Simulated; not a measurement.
**C: single-point calculation**

The run: single-point calculation of C (slab, 6 atoms in the cell). Method and program: DFT, LDA, all-electron PAW with datasets made for the crystal, scalar-relativistic, no spin polarisation.

It belongs to a series of runs on one base structure; here: crystal datasets. Figures and captions count atoms from 1; the log counts them from 0 in places.

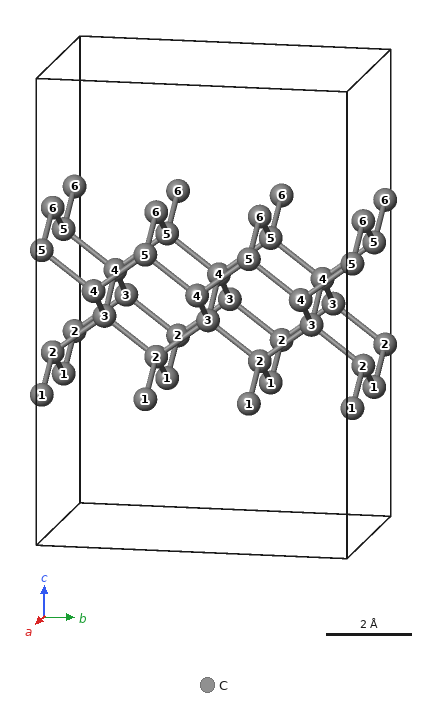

*The structure as given in the input (ball-and-stick view of the 2 × 3 repeat of the cell, with the vacuum cut short, seen slightly off an axis; atoms are numbered from 1 in the order of the input).*

Near neighbours in the crystal (not all of them lie inside the picture): C has 2 C at 1.47 Å; C has 4 C at 1.47 to 1.56 Å.

**The input**
```yaml
crystal:
  lattice:
    - [2.4973237396, 0.0, 0.0]
    - [0.0, 2.4973237396, 0.0]
    - [0.0, 0.0, 20.4147]
  atoms:
    - { symbol: C, position: [0.75, 0.0, 0.3957557679] }
    - { symbol: C, position: [0.25, 0.0, 0.433530933] }
    - { symbol: C, position: [0.25, 0.5, 0.4790649579] }
    - { symbol: C, position: [0.75, 0.5, 0.5209350419] }
    - { symbol: C, position: [0.75, 0.0, 0.5664690646] }
    - { symbol: C, position: [0.25, 0.0, 0.6042442347] }
kpoints:
  mp_grid: { grid: [10, 10, 1] }
scf:
  occupations: { method: fermi_dirac, width: 0.02 }
hamiltonian:
  xc: lda
  pseudopotentials: { kind: all_electron, datasets: crystal }
output:
  forces: true
  stress: true
  eigenvalues: true
efield:
  axis: 3
  amplitude: 0
  dipole_correction: true
```

Run on 2 threads of Intel Xeon (Granite Rapids), 64 GiB of memory available, shared host.

Launch command:
```bash
dft run input.yaml --threads 2 --pin off --max-ram 4096MiB --backend cpu --events-out ev --progress --plain --runs-dir out
```

**The program's output**
```
hamiltonian.pseudopotentials.datasets: crystal makes datasets for this crystal and solves the spheres of its atoms anew in each pass: cutoff 580.0 eV, the density's 2320.0 eV; recipe c19a52bf93e4.33, for an error of 0.50 meV an atom under PBE, 3.0 meV for the cell; an energy difference from a run of another recipe may be off by several times the error for the cell, under r2SCAN by more, where some 0.1 meV an atom stays at smaller errors; C in spheres of 0.730 Å, 4 of its electrons in bands
band count auto-derived: 19 (N_el = 24.0; filled up to band 12; 18 by the electrons, moments and atoms)
Engine: dft, x86_64-unknown-linux-gnu
Pseudopotentials: kind: all_electron
Pseudopotential: C, paw, valence charge 4, recommended cutoff 580 eV (normal), crystal/all_electron/lda/scalar/gaussian/C, Koelling and Harmon's equation, gaussian nucleus
Functional definition: SPW92
  exchange = slater_x
  correlation = pw_c
Crystal: 6 atoms, lattice volume = 127.319 Å³
Basis set: ecut = 580 eV, 3965 PW (Γ)
Bands: 19, of which v1, the nominal top of the filled ones, is band 12 counted from 1 (11 counted from 0)
Symmetry: 4 space group operations
k-points: 36 of 100
Non-local potential: C, projectors of the file, l = 0: 1, l = 1: 1
PAW form: soft (Blöchl's): semilocal exchange-correlation on the pseudo side does not see the compensation charge
PAW one-centre angular grid: C, 110 points (default); XC on its mesh's 1865 points in the sphere
Initial density: superposition of atomic densities (neutral atoms: chi_scale 0, normalization atom)
Initial wavefunctions: pseudopotential atomic-orbital guess
Functional: x = slater, c = lda
iter 1 solved again at ethr=2.03e-2 eV; its pass at ethr=1.00e-1 eV (dr2=4.87e0 eV) is discarded
SCF iter   1: F=—  HF=-6168.025816 eV  |F-HF|=—  |Δ(HF+E_count)|=         —  Δρ=7.54e-2  dr2=5.07e0  ethr=2.03e-2  p=0.000 e·Å  D=1.29e-13 V/Å  ΔV_dip=-0.00 eV  dr2_dipole=5.30e-11  V_vac-E_F(+/−)=8.64/8.64 eV  ⟨swp⟩=2.5  Hψ=4141  notcnv=0
efield: sawtooth ramp at fractional position 0.9500 (placed from the atoms, in the widest stretch of the axis that holds none; the zero of the levels goes with the place), width 0.1000; the density the first Hamiltonian is built on has a dipole p = 0.000 e·Å; the dipole correction subtracts the counter field D = 1.29e-13 V/Å, which shifts the + side's vacuum level by -0.00 eV against the − side's; the planar-averaged density in the ramp window peaks in size at 1.4e-7 e/Å³
preconditioner: auto → LDOS  [insulator: Δε(μ)=0.056 eV  Ē_g=15.449 eV  σ=0.020 eV  W_gap=0.60  n_scr=12 (ndim 8)  ℏωp=16.1 eV  f_vac=0.623  D(μ)=1.07/eV (n_scr^D=8)  ε∞_Penn≈2.1  β→1.0]
iter 2 solved again at ethr=8.46e-4 eV; its pass at ethr=2.03e-2 eV (dr2=2.03e-1 eV) is discarded
SCF iter   2: F=—  HF=-6166.578026 eV  |F-HF|=—  |Δ(HF+E_count)|=    1.45e0  Δρ=1.23e-2  dr2=2.01e-1  ethr=8.46e-4  p=-0.000 e·Å  D=-4.17e-5 V/Å  ΔV_dip=0.00 eV  dr2_dipole=1.55e-8  V_vac-E_F(+/−)=7.93/7.93 eV  ⟨swp⟩=5.1  Hψ=3938  notcnv=0  defer=33
SCF iter   3: F=—  HF=-6166.533002 eV  |F-HF|=—  |Δ(HF+E_count)|=   4.50e-2  Δρ=2.70e-3  dr2=2.99e-2  ethr=8.37e-4  p=-0.000 e·Å  D=-1.64e-5 V/Å  ΔV_dip=0.00 eV  dr2_dipole=1.55e-9  V_vac-E_F(+/−)=7.72/7.72 eV  ⟨swp⟩=4.4  Hψ=1623  notcnv=0  defer=23
SCF iter   4: F=—  HF=-6166.530287 eV  |F-HF|=—  |Δ(HF+E_count)|=   2.72e-3  Δρ=8.14e-4  dr2=6.93e-3  ethr=1.25e-4  p=-0.000 e·Å  D=-6.79e-6 V/Å  ΔV_dip=0.00 eV  dr2_dipole=3.55e-10  V_vac-E_F(+/−)=7.57/7.57 eV  ⟨swp⟩=4.9  Hψ=1700  notcnv=1  defer=36
SCF iter   5: F=—  HF=-6166.529219 eV  |F-HF|=—  |Δ(HF+E_count)|=   1.07e-3  Δρ=3.72e-4  dr2=1.34e-3  ethr=2.89e-5  p=-0.000 e·Å  D=-1.62e-6 V/Å  ΔV_dip=0.00 eV  dr2_dipole=1.06e-12  V_vac-E_F(+/−)=7.49/7.49 eV  ⟨swp⟩=4.6  Hψ=1998  notcnv=0  defer=38
SCF iter   6: F=—  HF=-6166.528992 eV  |F-HF|=—  |Δ(HF+E_count)|=   2.27e-4  Δρ=7.71e-5  dr2=1.13e-5  ethr=5.57e-6  p=-0.000 e·Å  D=-1.04e-6 V/Å  ΔV_dip=0.00 eV  dr2_dipole=8.84e-11  V_vac-E_F(+/−)=7.42/7.42 eV  ⟨swp⟩=4.4  Hψ=1522  notcnv=0  defer=23
SCF iter   7: F=—  HF=-6166.528996 eV  |F-HF|=—  |Δ(HF+E_count)|=   3.46e-6  Δρ=2.10e-5  dr2=3.63e-7  ethr=4.72e-8  p=-0.000 e·Å  D=-4.52e-7 V/Å  ΔV_dip=0.00 eV  dr2_dipole=9.03e-12  V_vac-E_F(+/−)=7.42/7.42 eV  ⟨swp⟩=4.5  Hψ=1614  notcnv=0  defer=15
SCF iter   8: F=-6166.528996 eV  HF=-6166.528996 eV  |F-HF|=3.19e-8  |Δ(HF+E_count)|=   2.60e-7  Δρ=4.24e-6  dr2=1.06e-8  ethr=1.51e-9  p=-0.000 e·Å  D=-2.68e-7 V/Å  ΔV_dip=0.00 eV  dr2_dipole=4.40e-11  V_vac-E_F(+/−)=7.42/7.42 eV  ⟨swp⟩=3.4  Hψ=1425  notcnv=0  defer=10
SCF 1 converged in 8 iterations: F = -6166.529004 eV  dr2 = 1.06e-8
  Residual-converged pass: ⟨swp⟩=4.8  Hψ=1921  notcnv=0  max |occ|·‖R‖ = 6.5e-6 eV (tolerance 6.7e-6 eV)  dr2=1.20e-8  dr2_onsite=8.71e-9  max |Δocc| = 2.4e-9
  greatest PAW one-centre occupation: 0.342 electrons in one spin orbital (limit 2), on the C atom at site 5 (counted from 0), in its partial waves of l = 0
```

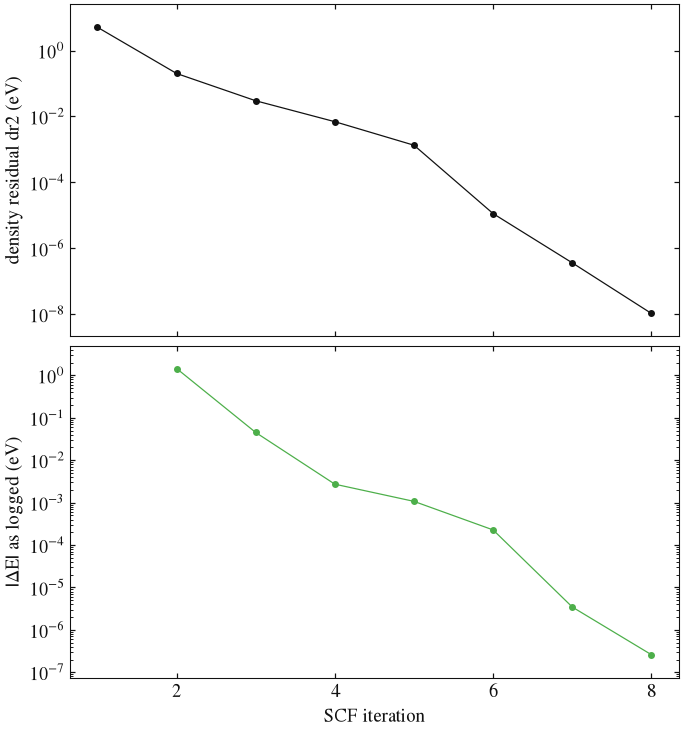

*Convergence of the self-consistent field: density residual dr2 and size of the energy change against the SCF iteration.*

The residual falls at every step.

```
SCF converged after 8 iterations
Free energy (F): -6166.529004 eV
Harris-Foulkes:  -6166.529004 eV  (|F-HF|=3.19e-8)
Internal energy: -6166.525415 eV  (E = F + TS)
E sigma→0 (E₀):  -6166.527209 eV
Entropy (-TS):   -0.003590 eV (-0.598 meV/atom)
Past the cutoff: the bands carry plane waves up to 1.75 times it, of which those up to 1.5 times it add -0.000174 eV an atom, each by itself; the spheres take 0.000143 eV an atom off the energy for waves past 1.75 times it
By the cutoff:   a pressure is off by up to 0.005 GPa (1.2 times the spheres' own share and the shells' term, over an atom's volume, and 0.004 GPa: a bound that held against runs at twice the plane waves)
Past the cutoffs: a stress includes 0.0004 GPa for waves and charges beyond them, in addition to the slope of what the spheres take
In the spheres:  the bands' charges fall short by 5.1e-7 e at most (sound up to 1e-3)
Fermi energy:    -1.819687 eV
Dipole field:    D = -0.000012 V/Å  (p = -0.000008 e·Å, saw-weighted, corrected)
Work function:   Φ+ = 7.4176 eV   Φ− = 7.4173 eV
Levels:          The Fermi level and band energies are counted from a zero that moves with the ramp; work functions are not
--- Per-component energies (eV) ---
  E_band       = -244.525799
  E_kinetic    = 548.331571
  E_local      = -15819.265641  (includes V_loc(G=0)·N_el)
  E_nonlocal   = 21.978036
  E_hartree    = 7702.473240
  E_xc         = -271.287204
  E_vxc        = -352.881630  (∫ρ·V_xc dr)
  E_paw        = -5699.561431  (= ΣΔE_a)
  E_vpaw       = -463.672580  (= ΣTr[D̂ρ^β])
  E_efield     = 0.000000  (sawtooth field / dipole correction)
  E_vefield    = 0.000000  (∫n·V_field dr)
  E_ewald      = 6934.766797
  E_smearing   = -0.003590  (= −TS)
  E_closure    = 416.039217  (closes the sum)
  Σ components = -6166.529004   (vs F -6166.529004, Δ=0.00e0)
  The terms above E_closure are by the made datasets' own strengths, without shells solved beside the bands.
--- Forces (eV/Å), atoms counted from 1 ---
  atom   1  C      0.00000000     0.00000000    -0.00711641
  atom   2  C      0.00000000     0.00000000     0.00326612
  atom   3  C      0.00000000     0.00000000    -0.00381278
  atom   4  C      0.00000000     0.00000000     0.00379783
  atom   5  C      0.00000000     0.00000000    -0.00326864
  atom   6  C      0.00000000     0.00000000     0.00710422
  max |Σ_I F_I| component: 2.97e-5 eV/Å
--- Stress (GPa, compression-positive) ---
       -0.904749       0.000000       0.000000
        0.000000      -9.266805       0.000000
        0.000000       0.000000       0.031114
  P = ⅓ Tr σ = -3.3801 GPa (-33.801 kbar)
--- Band table (eV; the first three rows and the last of 36) ---
  k-point 0: bands = ["-22.9336", "-20.3358", "-16.3106", "-11.3642", "-8.1779", "-7.4988", "-6.7425", "-6.4055", "-4.9746", "-3.8610", "-2.6416", "-1.4755", "0.5396", "2.7540", "2.9287", "3.1221", "4.2473"]
  k-point 1: bands = ["-22.7480", "-20.1616", "-16.1937", "-11.2733", "-8.6303", "-8.0410", "-6.5086", "-6.3235", "-6.0316", "-3.8937", "-2.3321", "-2.0631", "0.5929", "2.1234", "3.3568", "3.8493", "4.8425"]
  k-point 2: bands = ["-22.1939", "-19.6468", "-15.9151", "-11.1358", "-10.6288", "-7.9001", "-7.6442", "-6.5998", "-6.1010", "-4.0190", "-3.0592", "-1.9129", "0.5212", "0.5363", "4.0514", "5.3312", "5.9646"]
  k-point 35: bands = ["-14.4684", "-14.4684", "-14.3997", "-14.3997", "-13.0681", "-13.0681", "-9.7037", "-9.7037", "-8.9590", "-8.9590", "-3.8116", "-3.8116", "-1.9398", "-1.9398", "5.5022", "5.5022", "5.6604"]
```

**Summary**

```json
{"quantity": "outcome", "value": "converged"}
{"quantity": "electrons in bands (core shells apart)", "value": "24"}
{"quantity": "free energy", "value": "−6166.5290 eV"}
{"quantity": "Fermi energy", "value": "−1.820 eV"}
{"quantity": "largest force (length of the vector)", "value": "0.007 eV/Å"}
{"quantity": "wall time", "value": "11 s (CPU time 21 s)"}
{"quantity": "peak memory", "value": "0.9 GiB"}
```
